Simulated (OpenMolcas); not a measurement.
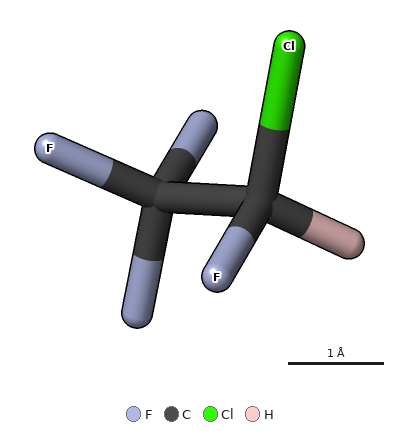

*The structure (stick view, seen at a tilt).*

Bond lengths as drawn: C–C 1.54 Å, C–Cl 1.78 Å, C–F 1.33 to 1.35 Å and C–H 1.10 Å.

**Single-point calculation of C2HClF4 (part 1 of 2)**

System: C2HClF4 (1,1,1,2-tetrafluorochloroethane), SMILES FC(Cl)C(F)(F)F.
Method: FNO-MP2/def2-SVP, RHF (OpenMolcas 26.06).

The geometry comes from this level: GFN2-xTB.

What the program printed:
```
--- Start Module: gateway ---

                                              &GATEWAY

                       available to each process: 1.9 GB of memory, 1 thread

 Basis Set     1 Label: F.DEF2-SVP
 Basis set is read from library:.
 basistype.tbl is not found

 Basis Set     2 Label: C.DEF2-SVP
 Basis set is read from library:.
 basistype.tbl is not found

 Basis Set     3 Label: CL.DEF2-SVP
 Basis set is read from library:.
 basistype.tbl is not found

 Basis Set     4 Label: C.DEF2-SVP
 Basis set is read from library:.
 basistype.tbl is not found

 Basis Set     5 Label: F.DEF2-SVP
 Basis set is read from library:.
 basistype.tbl is not found

 Basis Set     6 Label: H.DEF2-SVP
 Basis set is read from library:.
 basistype.tbl is not found

++    Symmetry information:
      ---------------------

                    Character Table for C1

                             E
                    a        1  x, y, xy, Rz, z, xz, Ry, yz, Rx, I
--

++    Basis set information:
      ----------------------

      Basis set label: F.DEF2-SVP.........

      Electronic valence basis set:
      ------------------
      Associated Effective Charge   9.000000 au
      Associated Actual Charge      9.000000 au
      Nuclear Model: Point charge

      Shell  nPrim  nBasis  Cartesian Spherical Contaminant
         s       7       3        X
         p       4       2        X
         d       1       1                 X

      Basis set label: C.DEF2-SVP.........

      Electronic valence basis set:
      ------------------
      Associated Effective Charge   6.000000 au
      Associated Actual Charge      6.000000 au
      Nuclear Model: Point charge

      Shell  nPrim  nBasis  Cartesian Spherical Contaminant
         s       7       3        X
         p       4       2        X
         d       1       1                 X

      Basis set label: CL.DEF2-SVP.........

      Electronic valence basis set:
      ------------------
      Associated Effective Charge  17.000000 au
      Associated Actual Charge     17.000000 au
      Nuclear Model: Point charge

      Shell  nPrim  nBasis  Cartesian Spherical Contaminant
         s      10       4        X
         p       7       3        X
         d       1       1                 X

      Basis set label: C.DEF2-SVP.........

      Electronic valence basis set:
      ------------------
      Associated Effective Charge   6.000000 au
      Associated Actual Charge      6.000000 au
      Nuclear Model: Point charge

      Shell  nPrim  nBasis  Cartesian Spherical Contaminant
         s       7       3        X
         p       4       2        X
         d       1       1                 X

      Basis set label: F.DEF2-SVP.........

      Electronic valence basis set:
      ------------------
      Associated Effective Charge   9.000000 au
      Associated Actual Charge      9.000000 au
      Nuclear Model: Point charge

      Shell  nPrim  nBasis  Cartesian Spherical Contaminant
         s       7       3        X
         p       4       2        X
         d       1       1                 X

      Basis set label: H.DEF2-SVP.........

      Electronic valence basis set:
      ------------------
      Associated Effective Charge   1.000000 au
      Associated Actual Charge      1.000000 au
      Nuclear Model: Point charge

      Shell  nPrim  nBasis  Cartesian Spherical Contaminant
         s       4       2        X
         p       1       1        X
--

++    Molecular structure info:
      -------------------------

                    ************************************************
                    **** Cartesian Coordinates / bohr, angstrom ****
                    ************************************************

     Center  Label                x              y              z                     x              y              z
        1      F1              -1.895887      -1.943470       1.971495             -1.003260      -1.028440       1.043270
        2      C2              -0.067463      -1.446661       0.265714             -0.035700      -0.765540       0.140610
        3      CL3              2.936899      -2.224151       1.544624              1.554140      -1.176970       0.817380
        4      C4              -0.118977       1.388098      -0.401850             -0.062960       0.734550      -0.212650
        5      F5               1.638865       1.912913      -2.131951              0.867250       1.012270      -1.128180
        6      F6               0.283062       2.865959       1.581776              0.149790       1.516600       0.837040
        7      F7              -2.351405       2.025881      -1.394788             -1.244310       1.072050      -0.738090
        8      H8              -0.425094      -2.578550      -1.435001             -0.224950      -1.364510      -0.759370

                    ***************************************
                    *    InterNuclear Distances / bohr    *
                    ***************************************

               1 F1            2 C2            3 CL3           4 C4            5 F5            6 F6
    1 F1       0.000000
    2 C2       2.549439        0.000000
    3 CL3      4.859714        3.356530        0.000000
    4 C4       4.459767        2.912758        5.116199        0.000000
    5 F5       6.648641        4.466217        5.684839        2.521644        0.000000
    6 F6       5.294365        4.522563        5.740509        2.506089        4.066727        0.000000
    7 F7       5.224471        4.475735        7.393854        2.525159        4.059363        4.062768
    8 H8       3.764409        2.074007        4.506303        4.110403        4.991884        6.264592

               7 F7            8 H8
    7 F7       0.000000
    8 H8       4.991300        0.000000

                    *******************************************
                    *    InterNuclear Distances / angstrom    *
                    *******************************************

               1 F1            2 C2            3 CL3           4 C4            5 F5            6 F6
    1 F1       0.000000
    2 C2       1.349105        0.000000
    3 CL3      2.571650        1.776199        0.000000
    4 C4       2.360007        1.541365        2.707376        0.000000
    5 F5       3.518309        2.363420        3.008287        1.334397        0.000000
    6 F6       2.801657        2.393237        3.037747        1.326165        2.152019        0.000000
    7 F7       2.764671        2.368457        3.912659        1.336256        2.148122        2.149924
    8 H8       1.992039        1.097517        2.384633        2.175131        2.641591        3.315079

               7 F7            8 H8
    7 F7       0.000000
    8 H8       2.641282        0.000000

                    **************************************
                    *    Valence Bond Angles / degree    *
                    **************************************
                          Atom centers                 Phi
                      1 F1       2 C2       4 C4       109.29
                      1 F1       2 C2       8 H8       108.58
                      4 C4       2 C2       8 H8       109.89
                      2 C2       4 C4       5 F5       110.33
                      2 C2       4 C4       6 F6       112.93
                      2 C2       4 C4       7 F7       110.58
                      5 F5       4 C4       6 F6       107.97
                      5 F5       4 C4       7 F7       107.09
                      6 F6       4 C4       7 F7       107.71

           ***************************************************************
           *              Valence Dihedral Angles / degree               *
           ***************************************************************
                    Atom centers                       Phi1     Phi2     Theta
           1 F1       2 C2       4 C4       5 F5        109.29   110.33  -178.59
           1 F1       2 C2       4 C4       6 F6        109.29   112.93    60.48
           1 F1       2 C2       4 C4       7 F7        109.29   110.58   -60.30
           5 F5       4 C4       2 C2       8 H8        110.33   109.89   -59.54
           6 F6       4 C4       2 C2       8 H8        112.93   109.89   179.53
           7 F7       4 C4       2 C2       8 H8        110.58   109.89    58.75
--

            Nuclear Potential Energy            420.51308509 au

--- Stop Module: gateway /rc=_RC_ALL_IS_WELL_ ---

--- Start Module: seward ---

                                              &SEWARD

                       available to each process: 1.9 GB of memory, 1 thread

               SEWARD will generate:
                  Multipole Moment integrals up to order  2
                  Kinetic Energy integrals
                  Nuclear Attraction integrals (point charge)
                  One-Electron Hamiltonian integrals
                  Velocity integrals
                  Orbital angular momentum around (  0.4108   0.0830   0.3783 )
                  Velocity quadrupole around (  0.4108   0.0830   0.3783 )
                  RI decomposed two-electron repulsion integrals stored Cholesky style
                   - acCD auxiliary basis
                   - CD Threshold:   1.00E-04

                   Integrals are discarded if absolute value <: 1.00E-14
                   Integral cutoff threshold is set to       <: 1.00E-16

            Nuclear Potential Energy            420.51308509 au

      Basis set specifications :
      Symmetry species         a
      Basis functions          107

--- Stop Module: seward /rc=_RC_ALL_IS_WELL_ ---
--- Module seward spent 1 second ---

--- Start Module: scf ---

                                                &SCF

                       available to each process: 1.9 GB of memory, 1 thread

++    Input section:
      --------------

      Header of the integral files:

      Cartesian coordinates in angstrom:
      -----------------------------------------------------
      No.  Label        X            Y            Z
      -----------------------------------------------------
       1   F1        -1.00326000  -1.02844000   1.04327000
       2   C2        -0.03570000  -0.76554000   0.14061000
       3   CL3        1.55414000  -1.17697000   0.81738000
       4   C4        -0.06296000   0.73455000  -0.21265000
       5   F5         0.86725000   1.01227000  -1.12818000
       6   F6         0.14979000   1.51660000   0.83704000
       7   F7        -1.24431000   1.07205000  -0.73809000
       8   H8        -0.22495000  -1.36451000  -0.75937000
      -----------------------------------------------------
      Nuclear repulsion energy =  420.51308509
--

++    Orbital specifications:
      -----------------------

      Symmetry species               1
                                     a
      Frozen orbitals                0
      Occupied orbitals             33
      Secondary orbitals            74
      Deleted orbitals               0
      Total number of orbitals     107
      Number of basis functions    107
--

      Molecular charge                           0.000

++    Optimization specifications:
      ----------------------------

      SCF Algorithm: LK-RI/DF
      LK screening threshold:                     4.50E-02
      Local-Exchange (LK) algorithm.
       - the density matrix is decomposed
      The actual AO density is used
      Number of density matrices in core                 5
      Maximum number of NDDO SCF iterations            400
      Maximum number of HF SCF iterations              400
      Threshold for SCF energy change             1.00E-09
      Threshold for density matrix                1.00E-04
      Threshold for Fock matrix                   1.50E-04
      Threshold for linear dependence             1.00E-09
      Threshold at which DIIS is turned on        1.50E-01
      Maximum depth in the DIIS procedure                5
      Maximum depth in the BFGS Hessian update          30
      Threshold at which QNR/C2DIIS is turned on  7.50E-02
      Threshold for Norm(delta) (QNR/C2DIIS)      1.00E-03
      All orbitals punched on: SCFORB
--

      Input vectors read from INPORB
      Orbital file label: *Guess orbitals

++ Convergence information
                                   SCF        iterations: Energy and convergence statistics
```

Timing: the OpenMolcas run behind this (8 atoms in its input) took 5.7 s on one thread of Arm Neoverse V1. Command: `pymolcas job.input > job.log`. The host was shared with other jobs.
